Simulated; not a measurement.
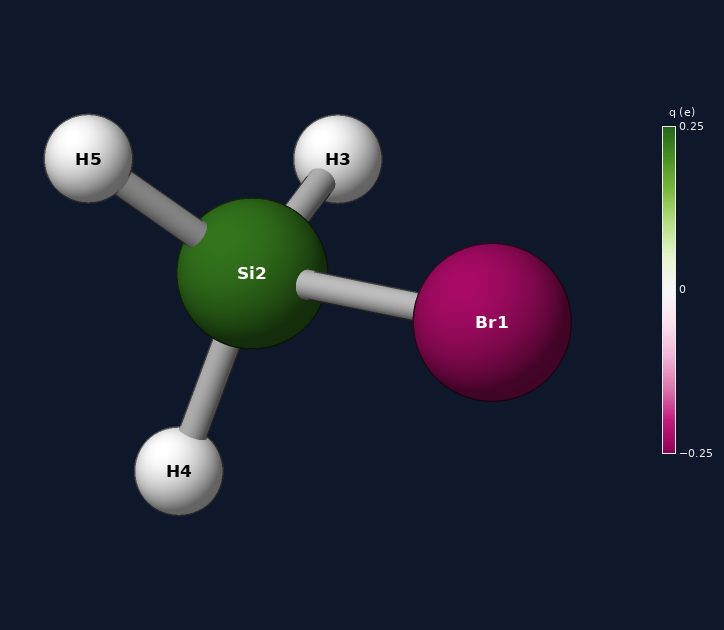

Atoms are coloured by their Mulliken charges. Computed geometry: PBE0-D4/def2-TZVP optimisation. Method: RKS PBE0-D4/def2-TZVP.

List the Mulliken charges.

```
atom  value (e)
 Br1      −0.23
 Si2       0.24
  H3       0.00
  H4       0.00
  H5       0.00
```

Mulliken values depend strongly on the basis set and can even reverse the polarity of a bond.

A run of the PBE0-D4/def2-TZVP vibrational analysis behind this (5 atoms in its input) took 17 s on 4 threads of Arm Neoverse V2. The host was shared, and the program was a development build.
